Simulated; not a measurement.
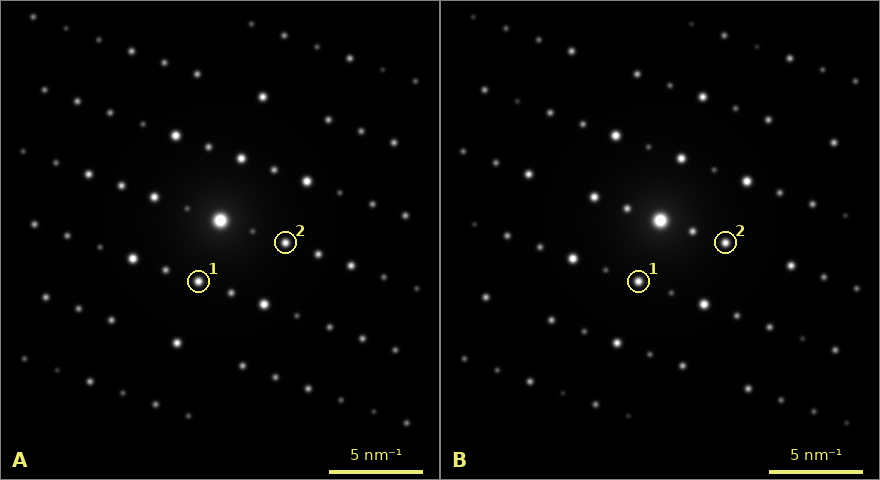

Kinematic electron diffraction patterns (300 kV, B = 0.5 Å², same scale) along [010] of the run's own cell, for the start and the end of one relaxation of ZnBi2 with the program, DFT, PAW plane waves, pbe. k mesh 5×5×5. The start is a generated model structure, and the relaxation ends in the nearest stationary point of its symmetry, not necessarily the ground state. Spot 1 is -2 0 1 and spot 2 is 0 0 2 in both.

Start structure:

```
CELL_PARAMETERS angstrom
0.00000 0.00000 5.66015
5.65077 0.00000 0.00000
2.82538 5.30656 -2.83007
ATOMIC_POSITIONS crystal
Bi 0.11811 0.10320 0.23622
Bi 0.88189 0.89680 0.76378
Bi 0.38189 0.33942 0.76378
Bi 0.61811 0.66058 0.23622
Zn 0.25000 0.00000 0.00000
Zn 0.75000 0.00000 0.00000
```

Which pattern belongs to the start structure, and which to the relaxed one?

B is the start: its cell gives d(1) = 2.830 Å, d(2) = 2.653 Å and an angle of 90.0°. The spot positions hardly differ, so the intensities decide: those computed from the start structure match B, and A is the relaxed structure.

Name reflections whose intensity changes strongly on relaxation.

4 0 -3 fades out of sight; 0 0 3, 4 0 -5 come into sight; 0 0 1 goes from 23 to 1.3 % of the strongest spot; 2 0 4 goes from 0.51 to 13 % of the strongest spot; 2 0 -2 goes from 2 to 16 % of the strongest spot.

What did the relaxation do to the structure and the energy?

The cell was held fixed; with the mean shift removed, the atoms moved by up to 0.84 Å relative to the cell; the space group stayed Ibam (No. 72); the free energy fell by 1500 meV an atom.

The run behind this (6 atoms in its input) needed 2.9 min of wall time on 2 threads of Arm Neoverse N1, with a peak memory of 0.56 GiB. Launch command: `dft run input.yaml --threads 2 --pin off --max-ram 2560MiB --backend cpu --events-out ev --progress --plain --runs-dir out`. The host was shared, so the time is rough. The program was a development build.
